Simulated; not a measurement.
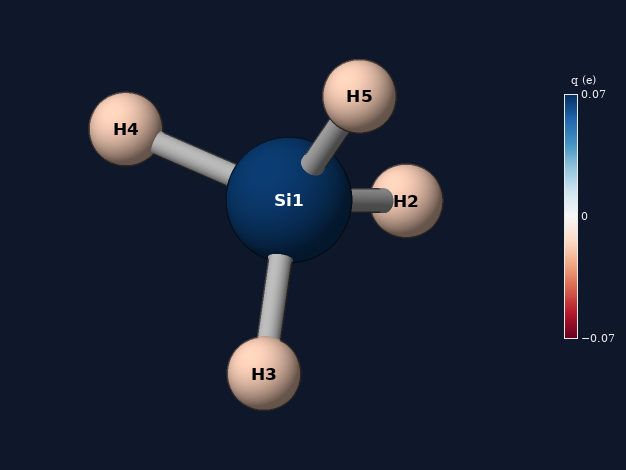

Atoms are coloured by their Mulliken charges. Computed geometry: PBE0-D4/def2-TZVP optimisation. No frequency run is at hand to confirm it as a minimum. Level of theory: RKS PBE0-D4/def2-TZVP.

Give the Mulliken charges atom by atom.

```csv
atom,value (e)
Si1,0.07
H2,−0.02
H3,−0.02
H4,−0.02
H5,−0.02
```

Mulliken values depend strongly on the basis set and can even reverse the polarity of a bond.

Timing: the PBE0-D4/def2-TZVP relaxation behind this (5 atoms in its input) took 1.9 s of wall time on 2 threads of Arm Neoverse V1. The host was shared, so the time is rough. The program was a development build.
